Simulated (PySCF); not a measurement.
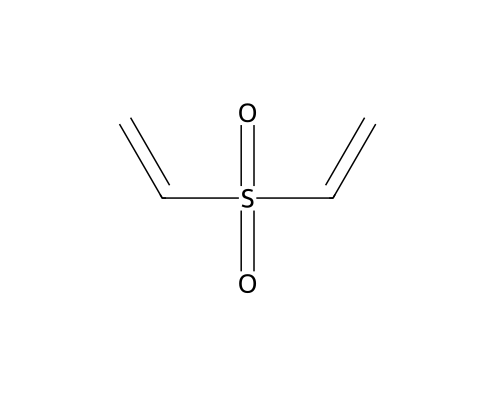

Simulated data, not a measurement (program: PySCF).

A structural formula.

**Write the SMILES.**

C=CS(=O)(=O)C=C

**Give the formula, hydrogens included.**

C4H6O2S.

The PBE0-D3(BJ)/def2-SVP geometry optimisation behind this (13 atoms in its input) took 36 s of wall time on one thread (processor not recorded).
